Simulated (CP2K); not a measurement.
# NH (imidogen): UB3LYP/6-31G(d) (spherical functions)

Aim: the vertical electron affinity of NH (imidogen) at UB3LYP/6-31G* (spherical functions), from 2 runs. 

Program for the calculation: CP2K 2026.2.

1 further run of the same task is left out (set aside as unsound or not needed).

**1. The structure to begin with**

The species is NH (2 atoms), meant as a triplet with charge 0. SMILES: `[NH]`. The bond length is the measured one.

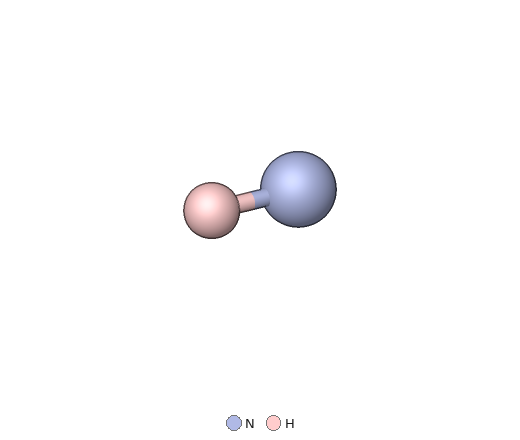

Viewed from a chosen angle; nitrogen light blue, hydrogen pink.

**2. A single-point energy at UB3LYP/6-31G(d) (spherical functions)**

Input file molecule.xyz:

```xyz
2

N      0.000000     0.000000     0.000000
H      0.000000     0.000000     1.036210
```

Input file gas.inp:

```
&GLOBAL
    PROJECT_NAME gas
    RUN_TYPE ENERGY
    PRINT_LEVEL MEDIUM
&END GLOBAL
&FORCE_EVAL
    METHOD QS
    &DFT
        BASIS_SET_FILE_NAME ./6_31gs.basis
        POTENTIAL_FILE_NAME POTENTIAL
        MULTIPLICITY 3
        UKS T
        # Quickstep
        &QS
            METHOD GAPW
            EPS_DEFAULT 1.0E-10
        &END QS
        &MGRID
            CUTOFF 280
            REL_CUTOFF 50
            NGRIDS 4
        &END MGRID
        # no periodic images
        &POISSON
            PERIODIC NONE
            POISSON_SOLVER WAVELET
        &END POISSON
        &SCF
            SCF_GUESS ATOMIC
            EPS_SCF 1.0E-06
            MAX_SCF 40
            &OT
                MINIMIZER DIIS
                PRECONDITIONER FULL_ALL
            &END OT
            &OUTER_SCF
                EPS_SCF 1.0E-06
                MAX_SCF 10
            &END OUTER_SCF
        &END SCF
        # exchange and correlation
        &XC
            &XC_FUNCTIONAL
                &HYB_GGA_XC_B3LYP
                &END HYB_GGA_XC_B3LYP
            &END XC_FUNCTIONAL
            &HF
                FRACTION 0.2
                &SCREENING
                    EPS_SCHWARZ 1.0E-10
                &END SCREENING
                &MEMORY
                    MAX_MEMORY 1050
                &END MEMORY
            &END HF
        &END XC
        # extra output
        &PRINT
            &MOMENTS
                PERIODIC F
                REFERENCE COM
                MAX_MOMENT 1
            &END MOMENTS
            &MO_CUBES
                NLUMO 3
                NHOMO -1
                WRITE_CUBE F
            &END MO_CUBES
            &LOWDIN ON
            &END LOWDIN
            &HIRSHFELD OFF
            &END HIRSHFELD
        &END PRINT
    &END DFT
    &SUBSYS
        &CELL
            ABC 11 11 11
            PERIODIC NONE
        &END CELL
        &TOPOLOGY
            COORD_FILE_NAME molecule.xyz
            COORD_FILE_FORMAT XYZ
            &CENTER_COORDINATES
            &END CENTER_COORDINATES
        &END TOPOLOGY
        &KIND N
            BASIS_SET 6-31Gs
            POTENTIAL ALL
            LEBEDEV_GRID 194
            RADIAL_GRID 100
        &END KIND
        &KIND H
            BASIS_SET 6-31Gs
            POTENTIAL ALL
            LEBEDEV_GRID 194
            RADIAL_GRID 100
        &END KIND
    &END SUBSYS
&END FORCE_EVAL
```

Started as:

```sh
$ OMP_NUM_THREADS=1 cp2k.psmp gas.inp > gas.out
```

What it wrote:

```text
CP2K| version string:                                       CP2K version 2026.2
[...]
 GLOBAL| Method name                                                        CP2K
[...]
 GLOBAL| Run type                                                         ENERGY
[...]
 DFT| Spin unrestricted (spin-polarized) Kohn-Sham calculation               UKS
 DFT| Multiplicity                                                             3
[...]
 DFT| Charge                                                                   0
[...]
 FUNCTIONAL| HYB_GGA_XC_B3LYP:
[...]
 QS| Method:                                                                GAPW
[...]
 QS| Density cutoff [a.u.]:                                                140.0
[...]
 QS| Relative density cutoff [a.u.]:                                        25.0
[...]
                             - Atoms:                                          2
[...]
                             - Spherical basis functions:                     16
[...]
 Number of electrons:                                                          5
[...]
     1 OT DIIS     0.15E+00    2.0     0.55321359       -49.8150811642 -4.98E+01
[...]
     4 OT DIIS     0.15E+00    1.6     0.00000065       -55.2172661857 -3.19E-10
  *** SCF run converged in     4 steps ***
[...]
  Overlap energy of the core charge distribution:               0.00000009147421
  Self energy of the core charge distribution:                -49.21005070205399
  Core Hamiltonian energy:                                     -7.05584463929522
  Hartree energy:                                              17.34346127122815
  Exchange-correlation energy:                                 -2.31836310688981
  Hartree-Fock Exchange energy:                                -1.38706423110832
[...]
                     Mulliken Population Analysis
 #  Atom  Element  Kind  Atomic population (alpha,beta) Net charge  Spin moment
       1     N        1         4.682161     2.615028    -0.297189     2.067133
       2     H        2         0.317839     0.384972     0.297189    -0.067133
 # Total charge and spin        5.000000     3.000000    -0.000000     2.000000
[...]
  Dipole moment [Debye]
    X=  0.1178446E-05 Y= -0.3186113E-05 Z=  0.1603991E+01  Total=      1.6039908
[...]
 HOMO - LUMO gap [eV] :    7.015615
 ENERGY| Total FORCE_EVAL ( QS ) energy [hartree]            -55.217266185730132
[...]
```

Wall time 72 s (1 thread of Arm Neoverse V2, shared host); peak memory 0.94 GiB.

**3. The doublet anion, same level**

molecule.xyz is that of step 2.

Input file job.inp:

```
&GLOBAL
  PROJECT job
  RUN_TYPE ENERGY
  PRINT_LEVEL MEDIUM
&END GLOBAL

&FORCE_EVAL
  METHOD Quickstep
  &DFT
    BASIS_SET_FILE_NAME ./6_31gs.basis
    POTENTIAL_FILE_NAME POTENTIAL
    CHARGE -1
    MULTIPLICITY 2
    SPIN_POLARIZED T
    &QS
      METHOD GAPW
      EPS_DEFAULT 1.0E-10
    &END QS
    &MGRID
      CUTOFF 280
      REL_CUTOFF 50
      NGRIDS 4
    &END MGRID
    &POISSON
      PERIODIC NONE
      POISSON_SOLVER WAVELET
    &END POISSON
    &SCF
      SCF_GUESS ATOMIC
      EPS_SCF 1.0E-06
      MAX_SCF 30
      &OT
        MINIMIZER DIIS
        PRECONDITIONER FULL_ALL
      &END OT
      &OUTER_SCF
        EPS_SCF 1.0E-06
        MAX_SCF 10
      &END OUTER_SCF
    &END SCF
    &XC
      &XC_FUNCTIONAL
        &HYB_GGA_XC_B3LYP
        &END HYB_GGA_XC_B3LYP
      &END XC_FUNCTIONAL
      &HF
        FRACTION 0.2
        &SCREENING
          EPS_SCHWARZ 1.0E-10
        &END SCREENING
        &MEMORY
          MAX_MEMORY 1050
        &END MEMORY
      &END HF
    &END XC
    &PRINT
      &MOMENTS
        PERIODIC F
        REFERENCE COM
        MAX_MOMENT 1
      &END MOMENTS
      &MO_CUBES
        NLUMO 5
        NHOMO -1
        WRITE_CUBE F
      &END MO_CUBES
      &LOWDIN ON
      &END LOWDIN
      &HIRSHFELD OFF
      &END HIRSHFELD
      &MO_MOLDEN ON
        NDIGITS 8
        NLUMO 5
      &END MO_MOLDEN
    &END PRINT
  &END DFT
  &SUBSYS
    &CELL
      ABC 11 11 11
      PERIODIC NONE
    &END CELL
    &TOPOLOGY
      COORD_FILE_NAME molecule.xyz
      COORD_FILE_FORMAT XYZ
      &CENTER_COORDINATES
      &END CENTER_COORDINATES
    &END TOPOLOGY
    &KIND N
      BASIS_SET 6-31Gs
      POTENTIAL ALL
      LEBEDEV_GRID 194
      RADIAL_GRID 100
    &END KIND
    &KIND H
      BASIS_SET 6-31Gs
      POTENTIAL ALL
      LEBEDEV_GRID 194
      RADIAL_GRID 100
    &END KIND
  &END SUBSYS
&END FORCE_EVAL
```

Started as:

```sh
$ OMP_NUM_THREADS=1 cp2k.psmp -i job.inp -o job.out
```

What it wrote:

```text
CP2K| version string:                                       CP2K version 2026.2
[...]
 GLOBAL| Method name                                                        CP2K
[...]
 GLOBAL| Run type                                                         ENERGY
[...]
 DFT| Spin unrestricted (spin-polarized) Kohn-Sham calculation               UKS
 DFT| Multiplicity                                                             2
[...]
 DFT| Charge                                                                  -1
[...]
 FUNCTIONAL| HYB_GGA_XC_B3LYP:
[...]
 QS| Method:                                                                GAPW
[...]
 QS| Density cutoff [a.u.]:                                                140.0
[...]
 QS| Relative density cutoff [a.u.]:                                        25.0
[...]
                             - Atoms:                                          2
[...]
                             - Spherical basis functions:                     16
[...]
 Number of electrons:                                                          5
[...]
     1 OT DIIS     0.15E+00    2.0     0.27774777       -52.6259308169 -5.26E+01
[...]
     5 OT DIIS     0.15E+00    1.6     0.00000098       -55.1721851741 -8.72E-11
  *** SCF run converged in     5 steps ***
[...]
  Overlap energy of the core charge distribution:               0.00000009147421
  Self energy of the core charge distribution:                -49.21005070205399
  Core Hamiltonian energy:                                     -6.76712821615257
  Hartree energy:                                              17.40540496177614
  Exchange-correlation energy:                                 -2.57673165313209
  Hartree-Fock Exchange energy:                                -1.43803026686703
[...]
                     Mulliken Population Analysis
 #  Atom  Element  Kind  Atomic population (alpha,beta) Net charge  Spin moment
       1     N        1         4.546054     3.504898    -1.050952     1.041156
       2     H        2         0.453946     0.495102     0.050952    -0.041156
 # Total charge and spin        5.000000     4.000000    -1.000000     1.000000
[...]
  Dipole moment [Debye]
    X= -0.1655665E-06 Y=  0.2553801E-07 Z=  0.9468854E+00  Total=      0.9468854
[...]
 HOMO - LUMO gap [eV] :    3.164517
 ENERGY| Total FORCE_EVAL ( QS ) energy [hartree]            -55.172185174070066
[...]
```

It took 59 s on 1 thread of Arm Neoverse V2, shared host; peak memory 0.94 GiB.

**4. Results**

At UB3LYP/6-31G* (spherical functions):

| quantity | value |
| --- | --- |
| triplet NH: total energy | -55.21727 Eh |
| triplet NH: dipole moment | 1.60 D |
| triplet NH: HOMO energy (highest over α and β) | -8.96 eV |
| triplet NH: LUMO energy (lowest over α and β) | -2.57 eV |
| triplet NH: ⟨S²⟩ | 2.005 |
| doublet anion: total energy | -55.17219 Eh |
| doublet anion: HOMO energy (highest over α and β) | 5.10 eV |
| doublet anion: LUMO energy (lowest over α and β) | 8.27 eV |
| doublet anion: ⟨S²⟩ | 0.752 |
| vertical electron affinity (to the doublet anion) | -1.227 eV |

In words: The anion lies 1.23 eV (118 kJ/mol) above the neutral: the electron isn't bound at this level, and such a value depends on the basis. Without diffuse functions anions come out too high. The HOMO (doublet anion) lies at positive energy, 5.10 eV; only total energies tell whether the electron is bound.
